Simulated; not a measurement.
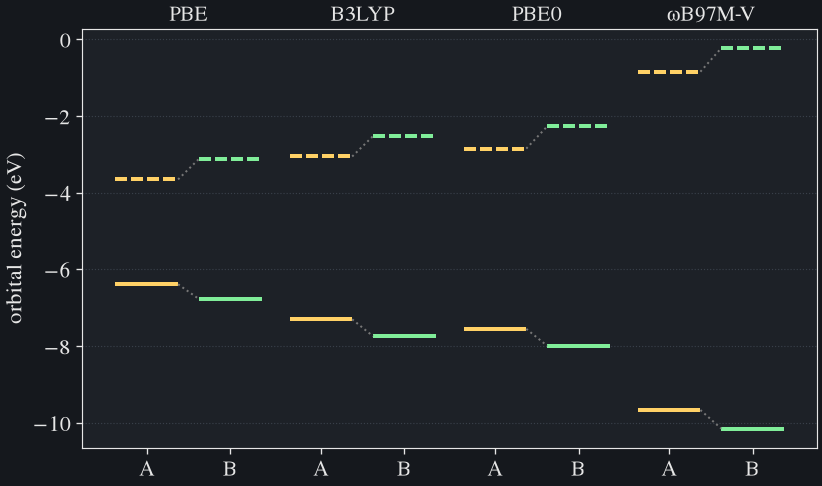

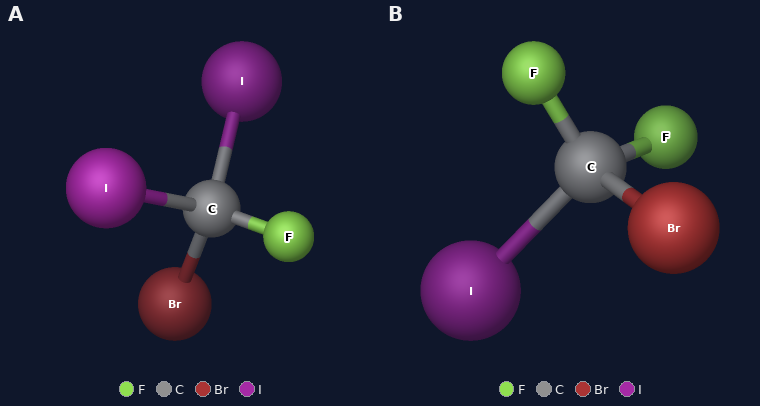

One change: A, CBrFI₂ (SMILES FC(Br)(I)I), becomes B, CBrF₂I (SMILES FC(F)(Br)I). I on C is replaced by F. HOMO (solid) and LUMO (dashed) computed in def2-TZVPP at PBE0-D4/def2-TZVP geometries, both minima by their frequencies, gas phase.

### What does the change do to HOMO and LUMO?

PBE: the HOMO falls by 0.39 eV, the LUMO rises by 0.54 eV, and the separation goes from 2.73 to 3.66 eV. B3LYP: the HOMO falls by 0.44 eV, the LUMO rises by 0.53 eV, and the separation goes from 4.25 to 5.22 eV. PBE0: the HOMO falls by 0.44 eV, the LUMO rises by 0.58 eV, and the separation goes from 4.70 to 5.72 eV. ωB97M-V: the HOMO falls by 0.49 eV, the LUMO rises by 0.62 eV, and the separation goes from 8.82 to 9.93 eV.

### Do the functionals agree on the effect?

They agree on the direction for both levels; the HOMO shift lies between −0.49 and −0.39 eV and the LUMO shift between 0.53 and 0.62 eV, while the separations themselves differ by up to 6.3 eV between functionals.

Caveats: core potentials past krypton; spin-orbit coupling is left out, and with I it can shift these values.
